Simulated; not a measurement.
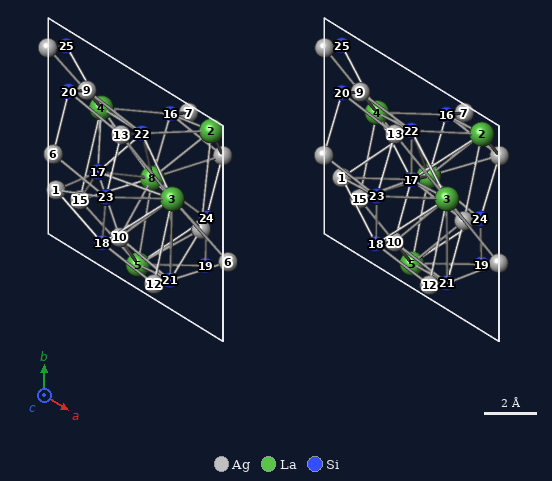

Two geometries of a defect cell of composition LaSi2Ag2, drawn at one scale. One is the start of a relaxation, the other its converged end. Style: ball-and-stick. Shown: the cell of the calculation (origin shifted), along the c axis.

Method: DFT PBE, scalar-relativistic, plane waves, PAW. (plane-wave cutoff 420 eV; k-point mesh 3 × 3 × 3; occupations gaussian; smearing width 0.05 eV; no spin polarisation; atoms relaxed in a fixed cell; force threshold 0.03 eV/Å; at most 40 steps)

> Which of the two is the end point?

The left one is the relaxed one. Atoms near the defect were shaken at random by about 0.03 Å in each direction, so part of the fall in energy undoes that. The energy falls by 1.937 eV per cell of the calculation in 19 geometry steps. The largest force component goes from 2 to 0.022 eV/Å. A Si atom moves most: 1.68 Å along [−3 −1 0]. By element the largest moves are Si 1.68 Å, Ag 0.90 Å, La 0.80 Å. The cell doesn't change. Some distances before and after: Ag–Si 2.633 → 4.807 Å, La–Si 3.292 → 4.856 Å, Ag–La 4.279 → 3.234 Å, La–Si 4.389 → 3.377 Å. New bonds form, among them: Ag–La (4.28 → 3.23 Å), Ag–La (4.33 → 3.47 Å). Among the angles between lasting bonds that change: La–Si–La 138.6° → 82.4°, La–Si–Si 122.0° → 71.5°, La–Si–Ag 111.3° → 70.0°. Cost: 9.8 min on 8 threads of Arm Neoverse V1, on a shared host, peak memory 3.6 GiB.
